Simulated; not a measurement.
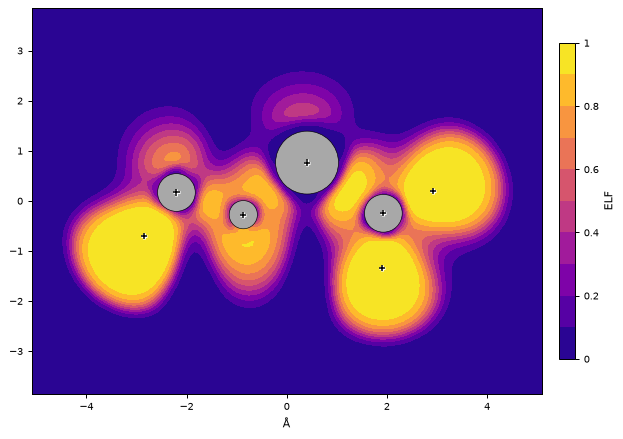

The ELF on a plane through atoms (crosses mark nuclei in the plane; grey discs cover the cores).

All numbers below come from UKS PBE0-D4/def2-TZVPP.

Candidates:
A. CH2Cl3Si (SMILES [CH2][Si](Cl)(Cl)Cl) (doublet)
B. C2H7OSi (SMILES [CH2][SiH2]OC) (doublet)
C. C3H5F2 (SMILES [CH2]C(F)CF) (doublet)

Which system is this?

Answer. Candidate B: C2H7OSi on the plane of atoms Si2, C1 and H5, which holds C, Si, O and H. C–O (1.41 Å): the ELF peaks at about 0.85 between the atoms: a polar covalent bond. Si–O (1.64 Å): the ELF peaks at about 0.85 between the atoms (a polar covalent bond).

Timing: 3 timed runs behind this (PBE0-D4/def2-TZVPP single point) took 1.9 to 6 s of wall time each, on 4 threads of various AMD EPYC, Arm Neoverse and Intel Xeon processors. Shared hosts; development build.
